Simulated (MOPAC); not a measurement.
**SnSi2NH8Cl (SMILES [SiH3][N]([SiH3])[SnH2][Cl]): PM6-D3H4**

Aim: the adiabatic ionisation energy of SnSi2NH8Cl at PM6-D3H4, from 2 runs. 

Program for the calculation: MOPAC 23.2.5.

1 further run of the same task is left out (set aside as unsound or not needed).

## (1) Starting point

SnSi2NH8Cl: 13 atoms, total charge 0, spin state singlet. As SMILES, `[SiH3][N]([SiH3])[SnH2][Cl]`. All atoms were displaced at random from a relaxed shape. The run starts from this shape.

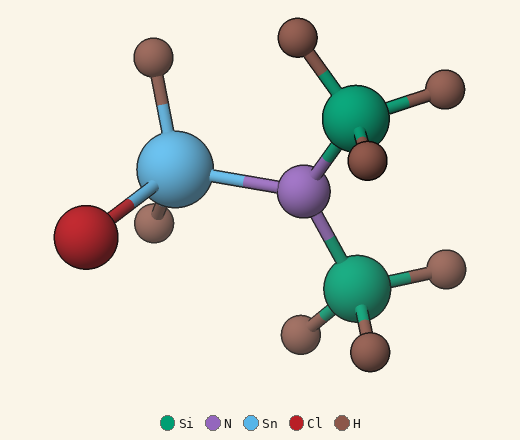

The structure, seen from a chosen angle (silicon teal, nitrogen purple, tin blue, chlorine red, hydrogen brown).

## (2) A structure relaxation at PM6-D3H4

Input file run.mop:

```
PM6-D3H4 CHARGE=0 MULLIK GNORM=0.05 DISP CYCLES=300 BONDS AUX(PRECISION=6) T=10M THREADS=1
PM6-D3H4 optimise
[SiH3][N]([SiH3])[SnH2][Cl]
Si    -1.406788 1     0.794461 1     0.752264 1
N      0.034774 1     0.045906 1     0.171245 1
Si     1.498711 1     0.965975 1     0.061651 1
Sn    -0.029224 1    -1.826353 1    -0.583185 1
Cl    -0.566523 1    -1.610373 1    -2.840237 1
H     -1.197440 1     1.390955 1     2.086302 1
H     -1.886897 1     1.883460 1    -0.172702 1
H     -2.475809 1    -0.239041 1     0.835927 1
H      1.875583 1     1.572454 1     1.364745 1
H      1.381960 1     2.061723 1    -0.957200 1
H      2.606441 1     0.060492 1    -0.387201 1
H     -1.300443 1    -2.675166 1     0.137680 1
H      1.528572 1    -2.508093 1    -0.518478 1
```

Started as:

```
$ mopac run.mop
```

run.out:

```text
MOPAC v23.2.5
PM6-D3H4 CALCULATION RESULTS
[...]
 *  GNORM      - EXIT WHEN GRADIENT NORM DROPS BELOW 0.050
[...]
           Empirical Formula: H8 N Si2 Sn Cl  =    13 atoms
      MOLECULAR POINT GROUP   :   Cs
[...]
 CYCLE:     1 TIME:   0.020 TIME LEFT: 10.00M  GRAD.:    54.809 HEAT: -25.12770
[...]
 CYCLE:   161 TIME:   0.008 TIME LEFT:  9.98M  GRAD.:     0.020 HEAT: -27.76581
[...]
     SCF FIELD WAS ACHIEVED
[...]
                              SUM =        -27.76581 KCAL/MOL = FINAL HEAT OF FORMATION
          TOTAL ENERGY            =       -763.93276 EV
          ELECTRONIC ENERGY       =      -2665.55813 EV
          CORE-CORE REPULSION     =       1901.62536 EV
          COSMO AREA              =        182.58 SQUARE ANGSTROMS
          COSMO VOLUME            =        197.30 CUBIC ANGSTROMS
          GRADIENT NORM           =          0.02034          =       0.00564 PER ATOM
          IONIZATION POTENTIAL    =         10.142617 EV
          HOMO LUMO ENERGIES (EV) =        -10.143 -0.362
          NO. OF FILLED LEVELS    =         16
          MOLECULAR WEIGHT        =        232.3839         POINT GROUP:  C1
[...]
              NET ATOMIC CHARGES AND DIPOLE CONTRIBUTIONS
  ATOM NO.   TYPE          CHARGE      No. of ELECS.   s-Pop       p-Pop       d-Pop
    1         Si           0.259076        3.7409     1.16686     1.77786     0.79621
    2          N          -0.853466        5.8535     1.58472     4.26874
    3         Si           0.257718        3.7423     1.16765     1.77885     0.79578
    4         Sn           1.000016        3.0000     1.20002     1.79996
    5         Cl          -0.490304        7.4903     1.99697     5.49147     0.00187
    6          H          -0.010189        1.0102     1.01019
    7          H          -0.010548        1.0105     1.01055
    8          H          -0.021414        1.0214     1.02141
    9          H          -0.015000        1.0150     1.01500
   10          H          -0.008711        1.0087     1.00871
   11          H          -0.015341        1.0153     1.01534
   12          H          -0.046431        1.0464     1.04643
[...]
 DIPOLE           X         Y         Z       TOTAL
 POINT-CHG.     0.433    -2.352     4.442     5.045
 HYBRID        -0.154     0.061    -0.838     0.855
 SUM            0.279    -2.291     3.603     4.279
[...]
 * JOB ENDED NORMALLY *
[...]
```

Wall time 1.8 s (1 thread of Arm Neoverse N1, shared host).

Step by step:

| step | energy from the first frame kept (eV) | largest force (eV/Å) |
| --- | --- | --- |
| 0 | 0.0000 | 1.2729 |
| 7 | -0.0767 | 0.0746 |
| 14 | -0.0791 | 0.0226 |
| 21 | -0.0801 | 0.0127 |
| 28 | -0.0802 | 0.0040 |
| 35 | -0.0802 | 0.0113 |
| 42 | -0.0818 | 0.0399 |
| 49 | -0.0895 | 0.1198 |
| 56 | -0.0998 | 0.1438 |
| 63 | -0.1052 | 0.0547 |
| 70 | -0.1108 | 0.0399 |
| 77 | -0.1129 | 0.0123 |
| 84 | -0.1130 | 0.0091 |
| 91 | -0.1130 | 0.0081 |
| 98 | -0.1130 | 0.0037 |
| 105 | -0.1132 | 0.0093 |
| 112 | -0.1136 | 0.0036 |
| 119 | -0.1136 | 0.0026 |
| 126 | -0.1139 | 0.0134 |
| 133 | -0.1142 | 0.0077 |
| 140 | -0.1144 | 0.0064 |
| 147 | -0.1143 | 0.0278 |
| 154 | -0.1144 | 0.0038 |
| 160 | -0.1144 | 0.0004 |

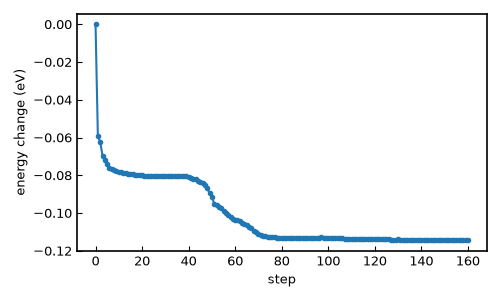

Energy along the run.

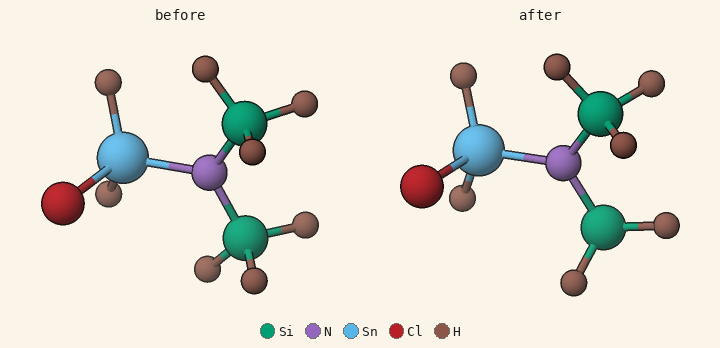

Before and after, at one scale.

After the run. Bond lengths: Si1–N2 1.757 Å, N2–Si3 1.759 Å, N2–Sn4 1.981 Å, Sn4–Cl5 2.375 Å, Si1–H6 1.479 Å, Si1–H7 1.474 Å, Si1–H8 1.476 Å, Si3–H9 1.476 Å, Si3–H10 1.476 Å, Si3–H11 1.477 Å, Sn4–H12 1.686 Å, Sn4–H13 1.685 Å. Some angles: Si1–N2–Si3 116.8°, Si1–N2–Sn4 120.6°, Si3–N2–Sn4 122.5°, N2–Sn4–Cl5 103.0°, N2–Si1–H6 110.8°, N2–Si1–H7 110.8°, N2–Si1–H8 108.8°, N2–Si3–H9 110.6°, N2–Si3–H10 112.4°, N2–Si3–H11 108.1°.

## (3) The doublet cation: a geometry optimisation at PM6-D3H4

Input file calc.mop:

```
CHARGE=1 DOUBLET CYCLES=300 DISP UHF GNORM=0.05 PM6-D3H4 AUX(PRECISION=9) THREADS=1
job ClH8NSi2Sn

Si    -1.405216 1     0.789098 1     0.802017 1
N      0.014838 1    -0.002136 1     0.135639 1
Si     1.489026 1     0.953185 1     0.051611 1
Sn    -0.099710 1    -1.848497 1    -0.572366 1
Cl    -0.357199 1    -1.510252 1    -2.909392 1
H     -1.061352 1     2.124983 1     1.334129 1
H     -2.458861 1     0.921352 1    -0.220938 1
H     -1.943060 1    -0.042255 1     1.896369 1
H      2.002889 1     1.235784 1     1.406060 1
H      1.290410 1     2.234542 1    -0.652703 1
H      2.507479 1     0.163274 1    -0.669235 1
H     -1.553223 1    -2.546423 1    -0.078973 1
H      1.388257 1    -2.623063 1    -0.409790 1
```

Started as:

```
$ mopac calc.mop
```

calc.out:

```text
MOPAC v23.2.5
PM6-D3H4 CALCULATION RESULTS
[...]
 *  GNORM      - EXIT WHEN GRADIENT NORM DROPS BELOW 0.050
[...]
           Empirical Formula: H8 N Si2 Sn Cl  =    13 atoms
      MOLECULAR POINT GROUP   :   C1
[...]
 CYCLE:     1 TIME:   0.035 TIME LEFT:  2.00D  GRAD.:   144.109 HEAT:  189.9455
[...]
 CYCLE:   105 TIME:   0.016 TIME LEFT:  2.00D  GRAD.:     0.033 HEAT:  171.3888
[...]
     SCF FIELD WAS ACHIEVED
[...]
                              SUM =        171.38883 KCAL/MOL = FINAL HEAT OF FORMATION
          TOTAL ENERGY            =       -755.28621 EV
          ELECTRONIC ENERGY       =      -2648.75214 EV
          CORE-CORE REPULSION     =       1893.46594 EV
          COSMO AREA              =        186.16 SQUARE ANGSTROMS
          COSMO VOLUME            =        203.65 CUBIC ANGSTROMS
          GRADIENT NORM           =          0.03281          =       0.00910 PER ATOM
          IONIZATION POTENTIAL    =         14.560387 EV
          ALPHA SOMO LUMO (EV)    =        -14.572 -4.696
          BETA  SOMO LUMO (EV)    =        -14.560 -6.856
          NO. OF ALPHA ELECTRONS  =         16
          NO. OF BETA  ELECTRONS  =         15
          MOLECULAR WEIGHT        =        232.3839         POINT GROUP:  C1
[...]
              NET ATOMIC CHARGES AND DIPOLE CONTRIBUTIONS
  ATOM NO.   TYPE          CHARGE      No. of ELECS.   s-Pop       p-Pop       d-Pop
    1         Si           0.515015        3.4850     1.18618     1.71777     0.58104
    2          N          -0.580806        5.5808     1.67454     3.90627
    3         Si           0.513562        3.4864     1.18892     1.72442     0.57310
    4         Sn           0.964252        3.0357     1.25405     1.78170
    5         Cl          -0.358768        7.3588     1.99724     5.35915     0.00238
    6          H          -0.016389        1.0164     1.01639
    7          H          -0.001541        1.0015     1.00154
    8          H          -0.022838        1.0228     1.02284
    9          H          -0.005859        1.0059     1.00586
   10          H          -0.011894        1.0119     1.01189
   11          H          -0.010586        1.0106     1.01059
   12          H           0.006907        0.9931     0.99309
[...]
 DIPOLE           X         Y         Z       TOTAL
 POINT-CHG.     0.177     1.709     6.334     6.563
 HYBRID         0.030     0.661    -0.732     0.987
 SUM            0.207     2.371     5.602     6.086
[...]
                    (S**2)  =    0.764967
[...]
 * JOB ENDED NORMALLY *
[...]
```

It took 1.8 s on 1 thread of Arm Neoverse N1, shared host.

The path in brief:

| step | energy from the first frame kept (eV) | largest force (eV/Å) |
| --- | --- | --- |
| 0 | 0.0000 | 3.8805 |
| 5 | -0.7415 | 0.4106 |
| 10 | -0.7792 | 0.1305 |
| 15 | -0.7894 | 0.0501 |
| 20 | -0.7924 | 0.0614 |
| 25 | -0.7943 | 0.0253 |
| 30 | -0.7951 | 0.0220 |
| 35 | -0.7958 | 0.0211 |
| 40 | -0.7978 | 0.0398 |
| 45 | -0.8016 | 0.0378 |
| 50 | -0.8037 | 0.0247 |
| 55 | -0.8042 | 0.0152 |
| 60 | -0.8043 | 0.0099 |
| 65 | -0.8044 | 0.0066 |
| 70 | -0.8044 | 0.0037 |
| 75 | -0.8045 | 0.0059 |
| 80 | -0.8041 | 0.0324 |
| 85 | -0.8046 | 0.0065 |
| 90 | -0.8047 | 0.0029 |
| 95 | -0.8047 | 0.0021 |
| 100 | -0.8047 | 0.0024 |
| 104 | -0.8047 | 0.0008 |

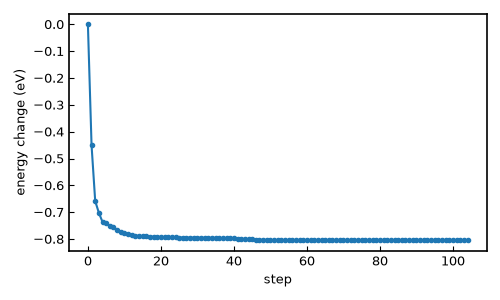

Energy along the run.

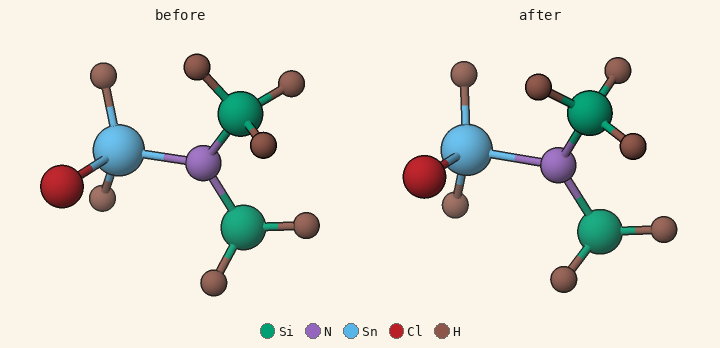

Before and after, at one scale.

After the run. Bond lengths: Si1–N2 1.849 Å, N2–Si3 1.852 Å, N2–Sn4 2.190 Å, Sn4–Cl5 2.322 Å, Si1–H6 1.473 Å, Si1–H7 1.482 Å, Si1–H8 1.477 Å, Si3–H9 1.485 Å, Si3–H10 1.475 Å, Si3–H11 1.475 Å, Sn4–H12 1.686 Å, Sn4–H13 1.686 Å. Some angles: Si1–N2–Si3 122.6°, Si1–N2–Sn4 118.2°, Si3–N2–Sn4 119.2°, N2–Sn4–Cl5 91.8°, N2–Si1–H6 111.1°, N2–Si1–H7 98.4°, N2–Si1–H8 103.0°, N2–Si3–H9 96.2°, N2–Si3–H10 108.9°, N2–Si3–H11 107.2°.

## (4) What came out

At PM6-D3H4:

| quantity | value |
| --- | --- |
| run 1, PM6-D3H4: total energy at the end | -28.07401 Eh |
| run 1, PM6-D3H4: dipole moment | 4.28 D |
| run 1, PM6-D3H4: HOMO energy | -10.14 eV |
| run 1, PM6-D3H4: LUMO energy | -0.36 eV |
| run 1, PM6-D3H4: HOMO–LUMO gap | 9.78 eV |
| run 1, PM6-D3H4: dispersion energy | -7.24 kJ/mol |
| run 1, PM6-D3H4: heat of formation | -27.8 kcal/mol |
| doublet cation: total energy at the end | -27.75626 Eh |
| doublet cation: HOMO energy (over α and β) | -14.56 eV |
| doublet cation: LUMO energy (over α and β) | -6.86 eV |
| doublet cation: dispersion energy | -7.25 kJ/mol |
| doublet cation: heat of formation | 171.4 kcal/mol |
| doublet cation: ⟨S²⟩ | 0.765 |
| adiabatic ionisation energy (to the doublet cation, no zero-point term) | 8.636 eV |

In words: The adiabatic ionisation energy (to the doublet cation, no zero-point term) is 8.64 eV (833 kJ/mol). The optimisation (run 1, PM6-D3H4) took 160 steps and changed the energy by -0.114 eV. The optimisation (doublet cation) took 104 steps and changed the energy by -0.805 eV.
